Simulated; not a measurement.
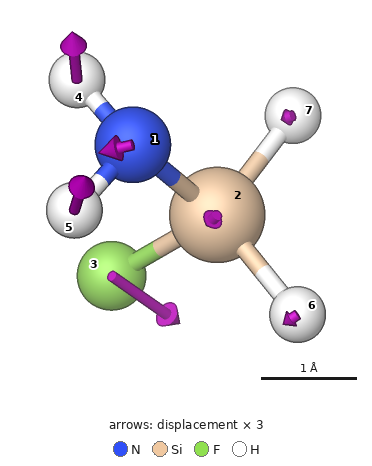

This is a relaxation of SiNH₄F. The starting structure is drawn; purple arrows show the displacements, 3 times their true length. The two geometries are superimposed by the best rigid fit.

The picture is a ball-and-stick view, seen from a free direction.

The run was meant to prepare an end point of a later path (inversion) calculation, from a guessed geometry; whether the relaxed structure still is that end point isn't judged here.

Level of theory: RKS LDA/def2-SVP.

Input file:
```yaml
crystal:
  periodic: [false, false, false]
  atoms:
    - { symbol: "N", position_ang: [-0.6917, 0.4615, -0.6162] }
    - { symbol: Si, position_ang: [0.5305, -0.0339, 0.3525] }
    - { symbol: F, position_ang: [0.1918, -1.5766, 0.5992] }
    - { symbol: H, position_ang: [-0.6813, -0.0776, -1.4555] }
    - { symbol: H, position_ang: [-1.6029, 0.2956, -0.1524] }
    - { symbol: H, position_ang: [0.492, 0.7385, 1.6215] }
    - { symbol: H, position_ang: [1.8228, 0.1246, -0.3948] }
basis:
  gaussian: { orbitals: def2-SVP }
hamiltonian:
  xc: lda
relax:
  f_tol: 0.015
  max_steps: 40
output:
  orbitals: {}
```

Command:
```bash
dft run input.yaml --threads 1 --pin off --max-ram 2048MiB --backend cpu --events-out ev --progress --plain --runs-dir out
```

Which element moves most?

Fluorine: up to 0.41 Å, against 0.27 Å for hydrogen.

What happened in the run?

The largest move after the best rigid fit is that of F3, 0.41 Å. By element the largest moves are F 0.41 Å, H 0.27 Å, N 0.13 Å, Si 0.09 Å. Among the contacts that change: N1–Si2 1.636 → 1.703 Å, Si2–F3 1.599 → 1.629 Å, N1–H4 0.998 → 1.023 Å, Si2–H6 1.486 → 1.499 Å. Bond angles that change, for instance: Si2–N1–H4 109.1° → 121.7°, Si2–N1–H5 110.1° → 121.6°, N1–Si2–F3 103.0° → 114.5°. After 5 geometry steps the energy has fallen by 38.1 kJ/mol. The largest force component goes from 2.3 to 0.013 eV/Å. Cost: 7.7 s on 1 thread of Arm Neoverse V1 (shared host), peak memory 0.13 GiB.
